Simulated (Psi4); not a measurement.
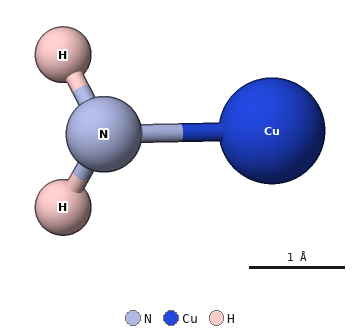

*The structure (ball-and-stick view, seen on its broad side). Sticks mark near contacts.*

Bond lengths as drawn: Cu–N 1.83 Å and H–N 1.02 Å.

## Single-point calculation of CuNH2

- system: CuNH2, SMILES [NH2][Cu]
- method: HF/STO-3G, RHF (Psi4 1.11)

The geometry comes from this level: PBE0-D4/def2-TZVP.

## The input (job.py)
```python
import psi4

psi4.set_memory('1600 MB')
psi4.set_num_threads(1)
psi4.core.set_output_file('psi4.out', False)

with open('cuh2n.xyz') as f:
    atoms = ''.join(f.readlines()[2:])
m = psi4.geometry('0 1\n' + atoms + 'symmetry c1')

psi4.set_options({
    'basis': 'STO-3G',
    'reference': 'rhf',
    'puream': True,
    'e_convergence': 1e-09,
    'd_convergence': 1e-08,
    'scf_type': 'pk',
})

result, w = psi4.energy("scf", molecule=m, return_wfn=True)
print(f'scf energy: {result:.10f} Eh')
```

## File cuh2n.xyz
```
4
CuH2N
N     -0.277300     0.250900     0.117500
Cu     1.383600    -0.301600     0.652600
H     -0.862400    -0.581500     0.055500
H     -0.188400     0.571900    -0.845900
```

Run on 1 thread of Intel Xeon (Sapphire Rapids), 64 GiB of memory available, shared host.

Launch command:
```bash
python job.py
```

## The program's output
```
=> Loading Basis Set <=

    Name: STO-3G
    Role: ORBITAL
    Keyword: BASIS

         ---------------------------------------------------------
                                   SCF
                              RHF Reference
                        1 Threads,   1525 MiB Core
         ---------------------------------------------------------

  ==> Geometry <==

    Molecular point group: c1
    Full point group: C1

    Geometry (in Angstrom), charge = 0, multiplicity = 1:

       Center              X                  Y                   Z               Mass
    ------------   -----------------  -----------------  -----------------  -----------------
         N           -1.317566779321     0.446925326116    -0.413437590722    14.003074004430
         CU           0.343333220679    -0.105574673884     0.121662409278    62.929597720000
         H           -1.902666779321    -0.385474673884    -0.475437590722     1.007825032230
         H           -1.228666779321     0.767925326116    -1.376837590722     1.007825032230

  Running in c1 symmetry.

  Rotational constants: A =      9.28570  B =      0.37218  C =      0.36571 [cm^-1]
  Rotational constants: A = 278378.42078  B =  11157.72144  C =  10963.59142 [MHz]
  Nuclear repulsion =   79.397725323578655

  Charge       = 0
  Multiplicity = 1
  Electrons    = 38
  Nalpha       = 19
  Nbeta        = 19

  ==> Algorithm <==

  SCF Algorithm Type is PK.
  DIIS enabled.
  MOM disabled.
  Fractional occupation disabled.
  Guess Type is SAD.
  Energy threshold   = 1.00e-09
  Density threshold  = 1.00e-08
  Integral threshold = 1.00e-12

  ==> Primary Basis <==

  Basis Set: STO-3G
    Blend: STO-3G
    Number of shells: 13
    Number of basis functions: 25
    Number of Cartesian functions: 26
    Spherical Harmonics?: true
    Max angular momentum: 2

  ==> Integral Setup <==

  Using in-core PK algorithm.
   Calculation information:
      Number of atoms:                   4
      Number of AO shells:              13
      Number of primitives:             39
      Number of atomic orbitals:        26
      Number of basis functions:        25

      Integral cutoff                 1.00e-12
      Number of threads:                 1

  Performing in-core PK
  Using 105950 doubles for integral storage.
  We computed 3916 shell quartets total.
  Whereas there are 4186 unique shell quartets.

  ==> DiskJK: Disk-Based J/K Matrices <==

    J tasked:                  Yes
    K tasked:                  Yes
    wK tasked:                  No
    Memory [MiB]:             1144
    Schwarz Cutoff:          1E-12

  Minimum eigenvalue in the overlap matrix is 2.9174470127E-01.
  Reciprocal condition number of the overlap matrix is 1.2558413951E-01.
    Using symmetric orthogonalization.

  ==> Pre-Iterations <==

  SCF Guess: Superposition of Atomic Densities via on-the-fly atomic UHF (no occupation information).

   -------------------------
    Irrep   Nso     Nmo
   -------------------------
     A         25      25
   -------------------------
    Total      25      25
   -------------------------

  ==> Iterations <==

                        Total Energy        Delta E     RMS |[F,P]|

   @RHF iter SAD: -1672.27882779405468   -1.67228e+03   0.00000e+00
   @RHF iter   1: -1672.53492599783658   -2.56098e-01   4.16428e-02 DIIS/ADIIS
   @RHF iter   2: -1647.29360722705883    2.52413e+01   9.24814e-02 DIIS/ADIIS
   @RHF iter   3: -1674.55801996820219   -2.72644e+01   3.85309e-02 DIIS/ADIIS
   @RHF iter   4: -1675.16342452375852   -6.05405e-01   6.09123e-03 DIIS/ADIIS
   @RHF iter   5: -1675.19754799911607   -3.41235e-02   2.44309e-03 DIIS/ADIIS
   @RHF iter   6: -1675.20304068866858   -5.49269e-03   1.81877e-03 DIIS/ADIIS
   @RHF iter   7: -1675.20665145322164   -3.61076e-03   1.05923e-03 DIIS/ADIIS
   @RHF iter   8: -1675.20782873548001   -1.17728e-03   3.07077e-04 DIIS/ADIIS
   @RHF iter   9: -1675.20803965137407   -2.10916e-04   2.56344e-04 DIIS/ADIIS
[... 31 lines of further cycles ...]
   @RHF iter  41: -1675.21521242671770   -5.81312e-07   1.99181e-05 DIIS
   @RHF iter  42: -1675.21521331378995   -8.87072e-07   5.53484e-06 DIIS
   @RHF iter  43: -1675.21521445741860   -1.14363e-06   3.01344e-06 DIIS
   @RHF iter  44: -1675.21521467851858   -2.21100e-07   2.06124e-06 DIIS
   @RHF iter  45: -1675.21521469157369   -1.30551e-08   3.91705e-07 DIIS
   @RHF iter  46: -1675.21521469826848   -6.69479e-09   2.31947e-07 DIIS
   @RHF iter  47: -1675.21521470071048   -2.44199e-09   1.41020e-07 DIIS
   @RHF iter  48: -1675.21521470263997   -1.92949e-09   4.86955e-08 DIIS
   @RHF iter  49: -1675.21521470276844   -1.28466e-10   1.46052e-08 DIIS
   @RHF iter  50: -1675.21521470277480   -6.36646e-12   8.17730e-09 DIIS
  Energy and wave function converged.

  ==> Post-Iterations <==

    Orbital Energies [Eh]
    ---------------------

    Doubly Occupied:

       1A   -325.824813     2A    -40.418574     3A    -35.941829
       4A    -35.910578     5A    -35.876274     6A    -15.267881
       7A     -5.187339     8A     -3.536092     9A     -3.513160
      10A     -3.493655    11A     -1.076222    12A     -0.582037
      13A     -0.531259    14A     -0.460004    15A     -0.433670
      16A     -0.366967    17A     -0.358782    18A     -0.343462
      19A     -0.232814

    Virtual:

      20A      0.143605    21A      0.147347    22A      0.390995
      23A      0.595508    24A      0.709935    25A      0.717390

    Final Occupation by Irrep:
              A
    DOCC [    19 ]
    NA   [    19 ]
    NB   [    19 ]

  @RHF Final Energy: -1675.21521470277480

   => Energetics <=

    Nuclear Repulsion Energy =             79.3977253235786549
    One-Electron Energy =               -2490.5150585572700948
    Two-Electron Energy =                 735.9021185309168231
    Total Energy =                      -1675.2152147027748015

Computation Completed

Properties will be evaluated at   0.000000,   0.000000,   0.000000 [a0]

Properties computed using the SCF density matrix

 Multipole Moments:

 ------------------------------------------------------------------------------------
     Multipole            Electronic (a.u.)      Nuclear  (a.u.)        Total (a.u.)
 ------------------------------------------------------------------------------------

 L = 1.  Multiply by 2.5417464519 to convert [e a0] to [Debye]
 Dipole X            :          3.9279375           -4.5308784           -0.6029409
 Dipole Y            :         -0.9425054            0.8489829           -0.0935226
 Dipole Z            :          1.7313399           -2.3019292           -0.5705893
 Magnitude           :                                                    0.8353780

 ------------------------------------------------------------------------------------

	total time  =          1 seconds =       0.02 minutes
```

## Standard output
```
scf energy: -1675.2152147028 Eh
```

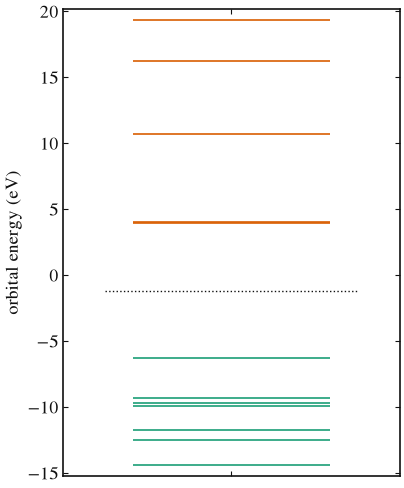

*Orbital energies near the frontier; the dotted line parts filled from empty levels, and levels within 0.02 eV of each other stand side by side.*

Highest filled −6.34 eV, lowest empty 3.91 eV, 10.25 eV apart.

## Summary

```tsv
quantity	value
outcome	converged
total energy	−1675.215215 hartree
basis functions	25
HOMO	−6.34 eV
LUMO	3.91 eV
dipole moment	2.12 D
wall time	2.2 s
peak memory	0.2 GiB
```
